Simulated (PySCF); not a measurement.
# C6H9N3: runs on many settings, part 2 of 2

PySCF 2.14.0. Atoms count from 0.

## Step 6: Indirect couplings: PBE0/6-31G*

What the job is given:

```
{"job": {"kind": "j", "xc": "PBE0", "basis": "6-31G*", "grid": 3, "scf": {"guess": "atom"}}, "charge": 0, "multiplicity": 1}
C      2.618169     0.598801    -0.371424
C      1.869926     0.077416     0.858031
C      0.511286    -0.387029     0.452232
N      0.370979    -1.653022     0.066376
C     -0.846502    -1.990986    -0.312221
N     -1.896273    -1.192450    -0.333023
C     -1.665773     0.055127     0.069887
C     -2.807570     1.008175     0.091566
N     -0.478766     0.494932     0.466705
H      2.078787     1.433704    -0.812529
H      2.715245    -0.187803    -1.115928
H      3.611525     0.935323    -0.086603
H      2.413591    -0.761556     1.292164
H      1.765282     0.878517     1.589777
H     -0.997682    -3.014086    -0.635754
H     -2.447919     2.020476    -0.067884
H     -3.539261     0.727783    -0.660238
H     -3.283803     0.962996     1.070550
```

Level: PBE0/6-31G* indirect spin-spin coupling, non-relativistic, gas phase.

What it wrote:

```text
final grid: 214688 points
cycle   1  E = -397.5314345636  dE =  3.071e+00  |g| = 1.156e+00  |ddm| = 4.501e+00
cycle   2  E = -397.4870703409  dE =  4.436e-02  |g| = 1.251e+00  |ddm| = 2.224e+00
cycle   3  E = -397.8506185872  dE = -3.635e-01  |g| = 1.631e-01  |ddm| = 1.192e+00
cycle   4  E = -397.8563840297  dE = -5.765e-03  |g| = 4.414e-02  |ddm| = 1.581e-01
cycle   5  E = -397.8567800189  dE = -3.960e-04  |g| = 1.485e-02  |ddm| = 4.524e-02
cycle   6  E = -397.8568246892  dE = -4.467e-05  |g| = 6.591e-03  |ddm| = 2.009e-02
cycle   7  E = -397.8568345362  dE = -9.847e-06  |g| = 1.831e-03  |ddm| = 7.342e-03
cycle   8  E = -397.8568352952  dE = -7.590e-07  |g| = 3.432e-04  |ddm| = 1.890e-03
cycle   9  E = -397.8568353168  dE = -2.156e-08  |g| = 1.564e-04  |ddm| = 3.910e-04
cycle  10  E = -397.8568353216  dE = -4.829e-09  |g| = 5.239e-05  |ddm| = 1.584e-04
cycle  11  E = -397.8568353220  dE = -4.117e-10  |g| = 2.862e-05  |ddm| = 6.837e-05
converged SCF energy = -397.8568353220

Indirect spin-spin couplings (Hz)
  i      j    bonds     total        FC       PSO       DSO        SD
  0 C    9 H    1    142.023   140.458     0.847     0.718         -
  0 C   10 H    1    142.204   140.646     0.842     0.716         -
  0 C   11 H    1    140.409   138.806     0.933     0.670         -
  0 C   12 H    2     -5.134    -5.178     0.207    -0.163         -
  0 C   13 H    2     -5.136    -5.179     0.203    -0.160         -
  0 C   14 H    5      0.212     0.284     0.139    -0.210         -
  0 C   16 H    6     -0.203    -0.148     0.098    -0.152         -
  0 C   17 H    6     -0.541    -0.487     0.114    -0.168         -
  1 C    9 H    2     -3.718    -3.729     0.116    -0.105         -
  1 C   10 H    2     -3.717    -3.729     0.120    -0.108         -
  1 C   11 H    2     -3.650    -3.665     0.148    -0.133         -
  1 C   12 H    1    151.181   149.559     0.637     0.985         -
  1 C   13 H    1    151.192   149.570     0.634     0.988         -
  1 C   17 H    5      0.158     0.207     0.117    -0.166         -
  2 C    9 H    3      2.121     2.057    -0.178     0.242         -
  2 C   10 H    3      2.175     2.112    -0.180     0.243         -
  2 C   11 H    3      8.438     8.544     0.194    -0.300         -
  2 C   12 H    2     -5.597    -5.360    -0.377     0.140         -
  2 C   13 H    2     -5.562    -5.323    -0.380     0.140         -
  2 C   14 H    3      7.609     7.951     0.196    -0.538         -
  2 C   15 H    4     -0.311    -0.239     0.146    -0.218         -
  2 C   16 H    4      0.782     0.931     0.174    -0.323         -
  2 C   17 H    4     -2.281    -2.153     0.110    -0.238         -
  3 N   12 H    3     -1.198    -1.351     0.255    -0.102         -
  3 N   13 H    3     -2.988    -3.163     0.019     0.157         -
  3 N   14 H    2    -11.773   -12.732     0.854     0.105         -
  3 N   15 H    5     -0.265    -0.327    -0.061     0.123         -
  3 N   16 H    5     -0.235    -0.293    -0.064     0.122         -
  3 N   17 H    5     -1.224    -1.293    -0.042     0.111         -
  4 C   11 H    5     -0.218    -0.110     0.165    -0.274         -
  4 C   12 H    4     -0.287    -0.206     0.173    -0.254         -
  4 C   13 H    4      0.744     0.900     0.199    -0.355         -
  4 C   14 H    1    194.590   194.189    -0.765     1.166         -
  4 C   15 H    4      0.674     0.835     0.202    -0.363         -
  4 C   16 H    4     -0.279    -0.194     0.186    -0.270         -
  4 C   17 H    4     -2.269    -2.128     0.145    -0.287         -
  5 N   12 H    5     -0.199    -0.259    -0.061     0.120         -
  5 N   13 H    5     -0.194    -0.255    -0.059     0.120         -
  5 N   14 H    2    -11.840   -12.799     0.849     0.109         -
  5 N   15 H    3     -3.548    -3.733     0.019     0.166         -
  5 N   16 H    3     -1.395    -1.570     0.259    -0.084         -
  5 N   17 H    3     -0.964    -1.099     0.087     0.048         -
  6 C   11 H    5     -0.218    -0.115     0.148    -0.251         -
  6 C   12 H    4      0.765     0.911     0.175    -0.321         -
  6 C   13 H    4     -0.240    -0.171     0.144    -0.213         -
  6 C   14 H    3      7.757     8.104     0.205    -0.552         -
  6 C   15 H    2     -6.087    -5.807    -0.334     0.055         -
  6 C   16 H    2     -6.055    -5.770    -0.335     0.050         -
  6 C   17 H    2     -7.996    -7.994    -0.098     0.096         -
  7 C   15 H    1    145.446   143.843     0.849     0.754         -
  7 C   16 H    1    145.586   143.989     0.847     0.750         -
  7 C   17 H    1    140.974   139.235     0.981     0.758         -
  8 N   12 H    3     -3.028    -3.206     0.027     0.151         -
  8 N   13 H    3     -1.203    -1.354     0.262    -0.111         -
  8 N   14 H    4      0.885     0.837    -0.160     0.208         -
  8 N   15 H    3     -1.389    -1.562     0.267    -0.094         -
  8 N   16 H    3     -3.697    -3.887     0.028     0.161         -
  8 N   17 H    3     -1.001    -1.137     0.101     0.035         -
  9 H   10 H    2    -16.165   -15.050     1.274    -2.389         -
  9 H   11 H    2    -16.499   -15.328     1.384    -2.554         -
  9 H   12 H    3     12.498    13.619     1.602    -2.723         -
  9 H   13 H    3      3.363     3.609     0.015    -0.261         -
  9 H   14 H    6     -0.415    -0.045     0.531    -0.902         -
  9 H   15 H    7      0.220     0.023    -0.292     0.489         -
 10 H   11 H    2    -16.530   -15.358     1.387    -2.558         -
 10 H   12 H    3      3.212     3.472     0.042    -0.302         -
 10 H   13 H    3     12.506    13.627     1.601    -2.722         -
 10 H   14 H    6     -0.173    -0.036     0.201    -0.337         -
 10 H   16 H    7     -0.195     0.021     0.322    -0.538         -
 10 H   17 H    7     -0.229     0.062     0.479    -0.770         -
 11 H   12 H    3      3.545     3.869     0.086    -0.410         -
 11 H   13 H    3      3.416     3.743     0.088    -0.414         -
 11 H   14 H    6     -0.287     0.095     0.592    -0.974         -
 11 H   15 H    7     -0.200    -0.030     0.267    -0.436         -
 11 H   16 H    7     -0.347    -0.053     0.457    -0.751         -
 11 H   17 H    7     -0.377    -0.106     0.438    -0.709         -
 12 H   13 H    2    -13.523   -12.572     1.195    -2.146         -
 12 H   14 H    5     -0.209     0.112     0.527    -0.848         -
 12 H   15 H    6     -0.414    -0.083     0.553    -0.883         -
 12 H   16 H    6     -0.372     0.018     0.640    -1.031         -
 12 H   17 H    6     -0.585    -0.287     0.465    -0.763         -
 13 H   14 H    5     -0.250     0.311     0.881    -1.442         -
 13 H   16 H    6     -0.410    -0.081     0.532    -0.861         -
 13 H   17 H    6     -0.305    -0.200     0.149    -0.254         -
 14 H   15 H    5     -0.256     0.318     0.880    -1.454         -
 14 H   16 H    5     -0.195     0.144     0.552    -0.890         -
 15 H   16 H    2    -14.235   -12.999     1.441    -2.677         -
 15 H   17 H    2    -20.476   -19.457     1.396    -2.415         -
 16 H   17 H    2    -20.307   -19.275     1.405    -2.437         -
```

It took 34 s on 1 thread, shared host.

This basis has no tight s functions, so the Fermi-contact terms are rough.

A choice of the couplings up to four bonds, sorted by the number of bonds, with means over like pairs; isotopes 13C, 1H, 15N:

```csv
pair,bonds,J (Hz),Fermi contact (Hz),dihedral (°)
C4–H14,1,194.6,194.2,–
C1–H12,1,151.2,149.6,–
C7–H15,1,144.0,142.4,–
C0–H9,1,141.5,140.0,–
H15–H16,2,-18.3,-17.2,–
H9–H10,2,-16.4,-15.2,–
H12–H13,2,-13.5,-12.6,–
N5–H14,2,-11.8,-12.8,–
N3–H14,2,-11.8,-12.7,–
C6–H15,2,-6.7,-6.5,–
C2–H12,2,-5.6,-5.3,–
C0–H12,2,-5.1,-5.2,–
C1–H9,2,-3.7,-3.7,–
C6–H14,3,7.8,8.1,-180
C2–H14,3,7.6,8.0,180
H9–H12,3,6.4,7.0,–
C2–H9,3,4.2,4.2,–
N8–H12,3,-2.1,-2.3,–
N3–H12,3,-2.1,-2.3,–
N8–H15,3,-2.0,-2.2,–
N5–H15,3,-2.0,-2.1,–
```

The spin-dipole term was not solved, so all couplings lack that part.

The response was solved for the nuclei of H alone, so couplings that need other nuclei can be missing.

Quadrupole couplings from the field gradients of the same density:

```csv
atom,isotope,eQq/h (MHz),η
N8,14N,-4.407,0.21
N5,14N,-4.399,0.23
N3,14N,-4.385,0.24
```

Joined with the shifts from before (PBE0/pcSseg-1, scaled to CDCl3), the couplings predict the line list below for 400 MHz.

¹H NMR δ 8.75 (s, 1H), 2.87 (q, J = 6.4 Hz, 2H), 2.77 (s, 3H), 1.41 (t, J = 6.4 Hz, 3H). The letters are first-order; like nuclei with unlike couplings give more lines.

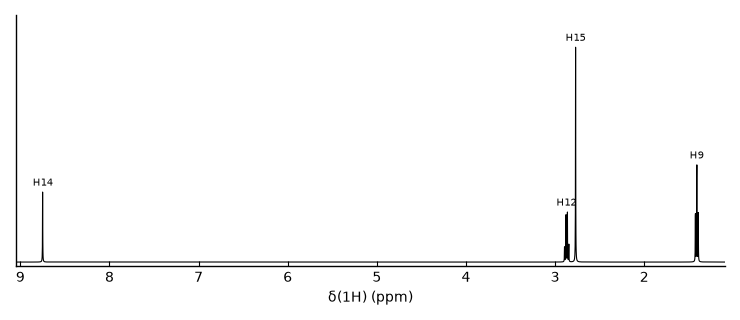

Simulated proton spectrum at 400 MHz, by exact diagonalisation of each spin system; lines 1.2 Hz wide, exchangeable protons uncoupled.

## Step 7: Outcome

The summary covers parts 1 to 2.

| quantity | value |
| --- | --- |
| ¹³C shifts against TMS (PBE0/pcSseg-1) | 187.7, 183.3, 172.4, 38.4, 28.8, 18.2 ppm |
| ¹H shifts against TMS (PBE0/pcSseg-1, means over atoms taken as alike) | 9.17, 2.94, 2.83, 1.39 ppm |
| ¹⁵N shifts against NH3 (PBE0/pcSseg-1) | 310.9, 306.6, 304.4 ppm |
| surface potential, least and greatest | -1.45 V and 0.88 V |
| lowest singlet (PBE0/def2-SVPD) | 4.62 eV (268 nm), f = 0.005 |
| brightest single state of those computed | state 6, 6.89 eV, f = 0.040 |
| lowest triplet | 4.08 eV |
| largest coupling of the table (PBE0/6-31G*) | ¹J(C,H) C4–H14, 194.6 Hz |

What this shows: Single values in the summary come from the first run of each kind that ended normally (PBE0/pcSseg-1; PBE0/def2-SVPD; PBE0/6-31G*), which need not be the best level. NICS(1)zz of -24 ppm above the planar ring from C2 marks a diatropic (aromatic) ring current. By nearest atom (PBE0/pcSseg-1), the HOMO sits on N8 48 %; N5 21 % and the LUMO on C4 29 %; N8 21 %. The first singlet state (HOMO→LUMO 0.95) lies at 4.62 eV and is weak; of the 6 states computed, the strongest absorption comes from state 6 at 6.89 eV (the last computed, so partners may be missing). The lowest triplet lies 0.54 eV below the lowest singlet (triplets in Tamm-Dancoff, singlets in full TDDFT). In the run at PBE0/6-31G*, the largest coupling of the table is C4–H14, 194.6 Hz, of which the Fermi-contact term gives 194.2 Hz. Couplings across rotatable bonds belong to this one conformer; where others are populated, the observed values are averages. Couplings from bases without tight functions are rough.
